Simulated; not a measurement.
# A series on the perovskite structure: LiPbO3, KPbO3, RbPbO3: table of relaxed lattice constants and trends in Python

Wanted for a series on the perovskite structure: LiPbO3, KPbO3, RbPbO3: a table of relaxed lattice constants and trends.

Computed with an electronic-structure code, driven from Python. Level of theory: DFT PBEsol, plane waves, PAW.

### 1 The system

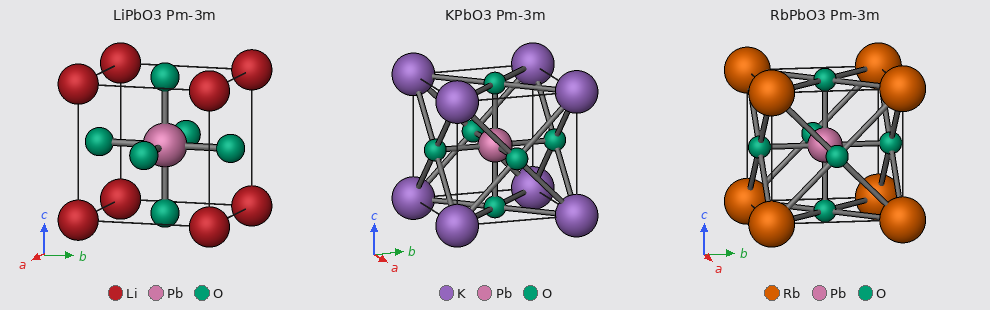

The starting structures, one conventional cell each, each at its own scale.

No structure file is read: the coordinates are typed or built in the script.

### 2 The script

File series_lipbo3.py:

```python
"""A chemical series on the perovskite structure: relaxed cells and their trends."""

import warnings

import dft as az
import matplotlib.pyplot as plt
import numpy as np
from tabulate import tabulate


def perovskite(a_site, b_site, x_site, a):
    return (
        az.Lattice.cubic(a)
        .space_group(221)
        .atom(a_site, [0, 0, 0])
        .atom(b_site, [0.5, 0.5, 0.5])
        .atom(x_site, [0.5, 0.5, 0])
    )


def ground_state(name, crystal, relax=True):
    calc = crystal.calculation()
    calc = calc.functional("PBEsol")
    calc = calc.basis(460).kpoints(spacing=0.15)
    calc = calc.occupations("fermi_dirac", width=0.1).stress()
    calc = calc.band_table()
    if relax:
        calc = calc.relax(force_tolerance=0.01, max_steps=60, cell=True)
    return calc.run(threads=1)

def bulk_modulus(name, outcome, step=0.02):
    # B = -V dP/dV from the pressures of two uniformly scaled cells, atoms held at their fractions
    pressure = []
    for factor in (1 - step, 1.0, 1 + step):
        cell = az.Crystal(lattice=az.Lattice.of(outcome.lattice.cell_ang * factor ** (1 / 3)))
        for site in outcome.report["lattice"]["sites"]:
            cell = cell.atom(site["symbol"], site["position_frac"])
        pressure.append(np.trace(ground_state(name, cell, relax=False).report["stress_gpa"]) / 3)
    slope, bend = (pressure[0] - pressure[2]) / (2 * step), abs(pressure[0] + pressure[2] - 2 * pressure[1])
    # a jump of mesh or basis between the cells shows as a kink: no modulus then
    return float(slope) if bend < 12 * step**2 * abs(slope) + 0.15 and abs(pressure[1]) < 1.5 else float("nan")

def relaxed_twice(name, crystal):
    # the second pass draws mesh and plane waves anew for the relaxed cell
    first = ground_state(name, crystal)
    again = az.Crystal(lattice=az.Lattice.of(first.lattice.cell_ang))
    for site in first.report["lattice"]["sites"]:
        again = again.atom(site["symbol"], site["position_frac"])
    return ground_state(name, again)


def volume_per_atom(outcome):
    return abs(np.linalg.det(outcome.lattice.cell_ang)) / len(outcome.lattice.sites)


def main() -> None:
    # rough a for each member; the cell is relaxed
    warnings.simplefilter("ignore", az.DeckWarning)

    phases = {}
    phases["LiPbO3"] = perovskite("Li", "Pb", "O", 3.7)
    phases["KPbO3"] = perovskite("K", "Pb", "O", 4.36)
    phases["RbPbO3"] = perovskite("Rb", "Pb", "O", 4.5)

    done = {}
    for name, crystal in phases.items():
        try:
            done[name] = relaxed_twice(name, crystal)
        except az.NonConvergedError as error:
            print(name, "did not converge:", str(error)[:120])

    rows = [(name, float(np.linalg.norm(o.lattice.cell_ang[0])), volume_per_atom(o), bulk_modulus(name, o)) for name, o in done.items()]
    print(tabulate(rows, headers=["compound", "a (A)", "V (A^3/atom)", "B (GPa)"], floatfmt=".4f", tablefmt="psql"))
    plt.figure(figsize=(4.5, 3))
    plt.bar([row[0] for row in rows], [row[2] for row in rows])
    plt.ylabel("V (A^3/atom)")
    plt.tight_layout()
    plt.savefig("series.png", dpi=100)


if __name__ == "__main__":
    main()
```

### 3 The calls as engine input

The engine receives this input (first run):

```yaml
crystal:
  lattice:
    bravais: cubic
    a: 3.7
  space_group: 221
  atoms:
    - { symbol: Li, position: [0.0, 0.0, 0.0] }
    - { symbol: Pb, position: [0.5, 0.5, 0.5] }
    - { symbol: O, position: [0.5, 0.5, 0.0] }
basis:
  ecutwfc: 460.0
kpoints:
  mp_grid:
    kspacing: 0.15
hamiltonian:
  xc: pbesol
scf:
  occupations:
    method: fermi_dirac
    width: 0.1
relax:
  f_tol: 0.01
  max_steps: 60
  cell: {}
output:
  stress: true
  eigenvalues: true
```

### 4 The run

Started as:

```console
$ python series_lipbo3.py
```

The program printed:

```text
+------------+---------+----------------+-----------+
| compound   |   a (A) |   V (A^3/atom) |   B (GPa) |
|------------+---------+----------------+-----------|
| LiPbO3     |  4.2064 |        14.8855 |   83.2073 |
| KPbO3      |  4.2797 |        15.6777 |   79.6966 |
| RbPbO3     |  4.3206 |        16.1305 |   80.0886 |
+------------+---------+----------------+-----------+
```

Wall time 1.8 min (1 thread of AMD EPYC 9R45 (Zen 5), shared host); peak memory 0.62 GiB.

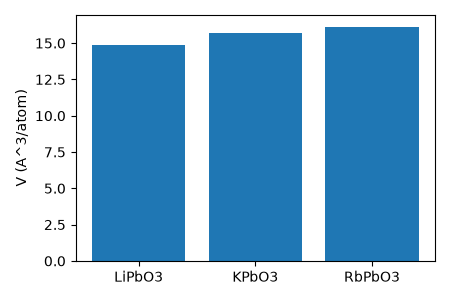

The script's own figure, series.png.

### 5 The engine's runs

The 15 runs, in the order started:

```csv
run,kind of run,system,energy (eV/atom),final volume (Å³/atom),pressure (GPa),SCF cycles in all,CPU time (s)
1,relaxation,LiPbO3 (5 atoms),-2727.1500,14.89,0.04,50,28
2,relaxation,LiPbO3 (5 atoms),-2727.1499,14.89,0.03,11,5.7
3,relaxation,KPbO3 (5 atoms),-2989.9825,15.68,-0.03,22,12
4,relaxation,KPbO3 (5 atoms),-2989.9825,15.68,-0.03,11,6
5,relaxation,RbPbO3 (5 atoms),-3330.1617,16.13,0.00,34,21
6,relaxation,RbPbO3 (5 atoms),-3330.1617,16.13,0.00,11,6
7,single point,LiPbO3 (5 atoms),-2727.1483,14.59,1.79,7,2.4
8,single point,LiPbO3 (5 atoms),-2727.1499,14.89,0.03,7,2.3
9,single point,LiPbO3 (5 atoms),-2727.1485,15.18,-1.54,6,1.9
10,single point,KPbO3 (5 atoms),-2989.9810,15.36,1.65,6,2.4
11,single point,KPbO3 (5 atoms),-2989.9826,15.68,-0.03,6,2.2
12,single point,KPbO3 (5 atoms),-2989.9810,15.99,-1.54,7,2.4
13,single point,RbPbO3 (5 atoms),-3330.1600,15.81,1.68,7,2.5
14,single point,RbPbO3 (5 atoms),-3330.1617,16.13,0.00,7,2.5
15,single point,RbPbO3 (5 atoms),-3330.1601,16.45,-1.52,7,2.6
```

Energies are free energies F = E - TS of the smeared occupations. Totals carry meaning only in balanced differences at one level of theory.

### 6 How the relaxation of run 3 went

The steps of the relaxation:

| step | energy from step 1 (eV/cell) | largest force component (eV/Å) | pressure (GPa) | volume (Å³) |
| --- | --- | --- | --- | --- |
| 1 | 0.0000 | 0.0000 | -3.99 | 82.88 |
| 2 | -0.0599 | 0.0000 | -0.32 | 78.73 |
| 3 | -0.0604 | 0.0000 | 0.03 | 78.39 |
| 4 | -0.0590 | 0.0000 | -0.03 | 78.39 |

Step 1 is the start. Step 4 repeats the geometry before it on a plane-wave basis chosen anew for that cell, so its energy need not be comparable with the rows above.

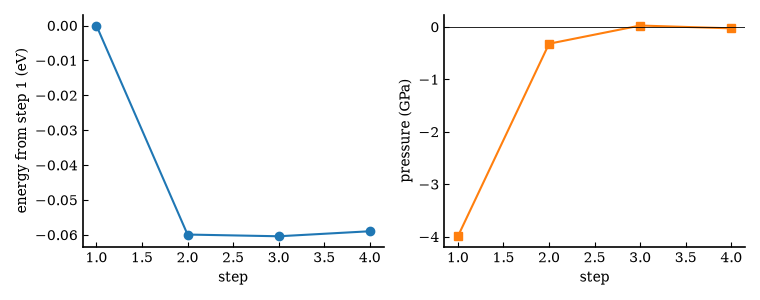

Energy and pressure along the relaxation.

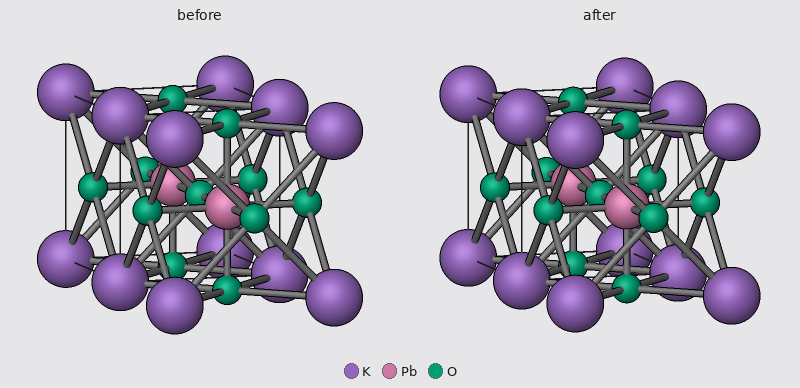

The structure before (left) and after (right) the relaxation, drawn at the same scale.

|  | before | after | change |
| --- | --- | --- | --- |
| a (Å) | 4.360 | 4.280 | -1.8 % |
| b (Å) | 4.360 | 4.280 | -1.8 % |
| c (Å) | 4.360 | 4.280 | -1.8 % |
| volume (Å³/atom) | 16.58 | 15.68 | -5.4 % |
| shortest distance (Å) | 2.180 | 2.140 | -1.8 % |
| space group (0.01 Å) | Pm-3m | Pm-3m | same |

The run keeps the 48 symmetry operations of the start, so it could not have lowered the symmetry.

### 7 The relaxation of run 6, step by step

The steps of the relaxation:

| step | E - E(step 1) (eV/cell) | largest force component (eV/Å) | pressure (GPa) | volume (Å³) |
| --- | --- | --- | --- | --- |
| 1 | 0.0000 | 0.0000 | 0.00 | 80.65 |
| 2 | 0.0000 | 0.0000 | 0.00 | 80.65 |

Step 1 is the start. Step 2 repeats the geometry before it on a plane-wave basis chosen anew for that cell, so its energy need not be comparable with the rows above.

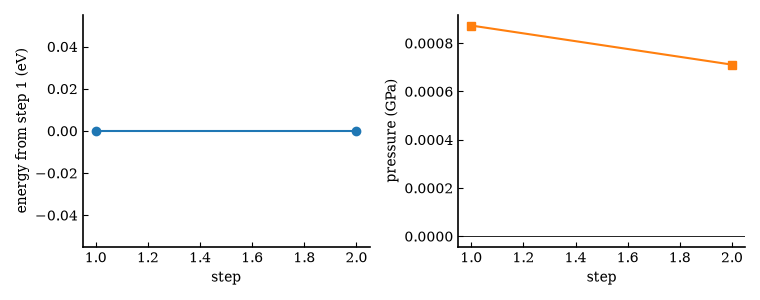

Energy and pressure along the relaxation.

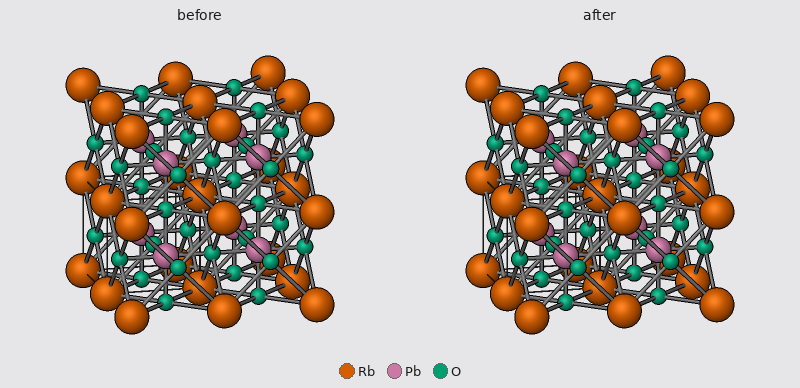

Before and after, at one scale. The change is too small to see at this scale.

|  | before | after | change |
| --- | --- | --- | --- |
| a (Å) | 4.321 | 4.321 | 0.0 % |
| b (Å) | 4.321 | 4.321 | 0.0 % |
| c (Å) | 4.321 | 4.321 | 0.0 % |
| volume (Å³/atom) | 16.13 | 16.13 | 0.0 % |
| shortest distance (Å) | 2.160 | 2.160 | 0.0 % |
| space group (0.01 Å) | Pm-3m | Pm-3m | same |

Forces and stress were held to the start's 48 operations: a distortion of lower symmetry was not tested.

### 8 Results

| quantity | value |
| --- | --- |
| runs compared | 15 |
| LiPbO3 (run 1): relaxed volume, space group | 14.89 Å³/atom, Pm-3m |
| LiPbO3 (run 2): relaxed volume, space group | 14.89 Å³/atom, Pm-3m |
| KPbO3 (run 3): relaxed volume, space group | 15.68 Å³/atom, Pm-3m |
| KPbO3 (run 4): relaxed volume, space group | 15.68 Å³/atom, Pm-3m |
| RbPbO3 (run 5): relaxed volume, space group | 16.13 Å³/atom, Pm-3m |
| RbPbO3 (run 6): relaxed volume, space group | 16.13 Å³/atom, Pm-3m |

In words: From smallest to largest: LiPbO3 (14.89 Å³), KPbO3 (15.68 Å³) and RbPbO3 (16.13 Å³). The largest is 8 % above the smallest. In run 3, over 2 moves the cell shrank by 5.4 % in volume, and the space group stayed Pm-3m. Run 6: The relaxation took 0 moves; the largest shift is 0.000 Å. The start was already close to the minimum. A cell here holds an odd number of electrons and is run without spin, so a magnetic state may lie lower. The bulk modulus is taken at fixed shape and positions, an upper value where these are free. Pressure is positive in compression. Spin-orbit coupling, which matters for elements this heavy, is left out. The cells are built on a prototype by substitution; a member may or may not take this structure in nature. Whether this is the phase that is stable at ambient conditions was not tested.
